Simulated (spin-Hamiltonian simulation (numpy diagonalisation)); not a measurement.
# Simulated EPR of Cr⁵⁺

A spin Hamiltonian for Cr⁵⁺, solved numerically at 9.6 GHz and averaged over a powder, gives this EPR spectrum. It is a simulation with set parameters, not a fit to a sample.

Parameters: spin S = 1/2; g⊥ = 1.9464 and g∥ = 1.9444; A⊥(⁵³Cr) = 44.4 MHz and A∥(⁵³Cr) = 103 MHz for the 9.5 % of Cr atoms that are ⁵³Cr; two neighbouring Ga atoms with an isotropic coupling of 34.2 MHz and a dipolar one of 0.290 MHz to ⁶⁹Ga; line width 0.12 mT from peak to peak.

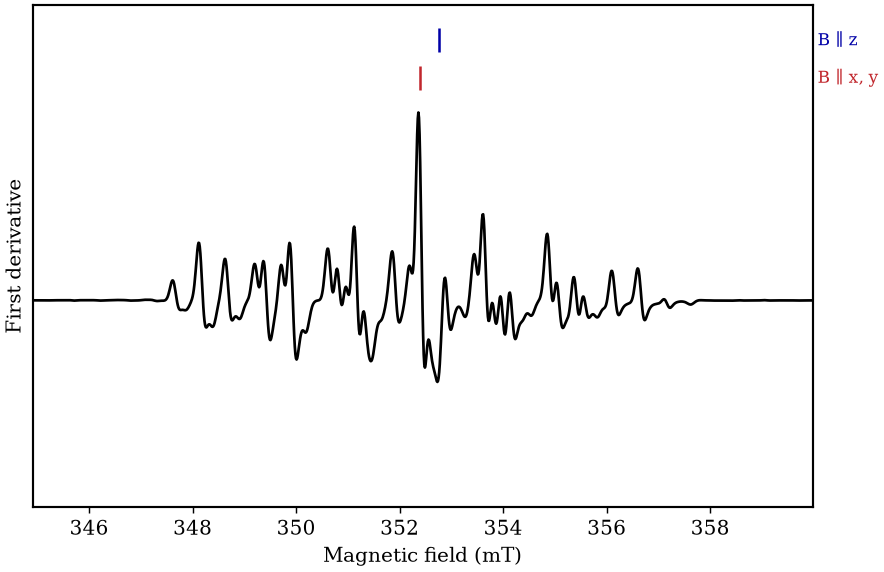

The marks above the curve show where single crystallites absorb with the field along the named axis, hyperfine splitting left out, without the splitting by neighbouring nuclei. By hν = g μ_B B the g values put the signals for fields along x, y and z at 352.4, 352.4 and 352.8 mT, before nuclei split or broaden them. Only 9.5 % of Cr atoms are ⁵³Cr, so its hyperfine splitting of 1.6 to 3.8 mT shows in weak satellites beside a strong signal from atoms without a nuclear spin. The two neighbouring Ga atoms divide every line further, ⁶⁹Ga by steps of 1.3 mT on average over all directions and ⁷¹Ga by a 27 % larger one.
